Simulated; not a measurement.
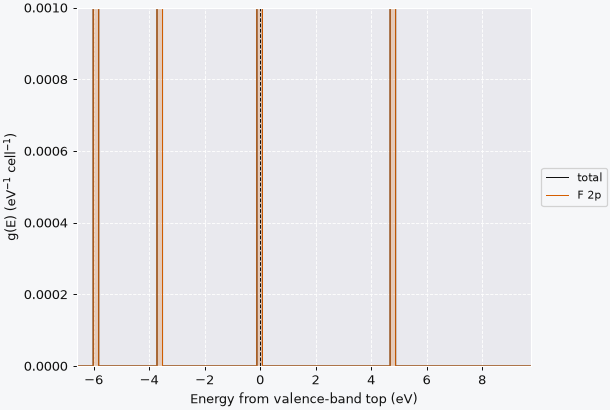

Density of states of F (molecule), 2 atoms in the cell, molecule type. Level of theory: DFT r2SCAN, scalar-relativistic, plane waves, PAW, no spin polarisation, one k point, Γ, 600 eV cutoff, Gaussian smearing of 0.01 eV. Energies are counted from the top of the valence band. The partial curves are projected on Löwdin-orthogonalised atomic shells.

There is a gap; over the k points computed it is 4.77 eV. By projected weight, the top eV of the valence band is F 2p almost alone; the bottom eV of the conduction band is F 2p almost alone.

Time and hardware: the r2SCAN single point behind this (2 atoms in its input) took 6.4 s of wall time on 8 threads (processor not recorded). The program was a development build.
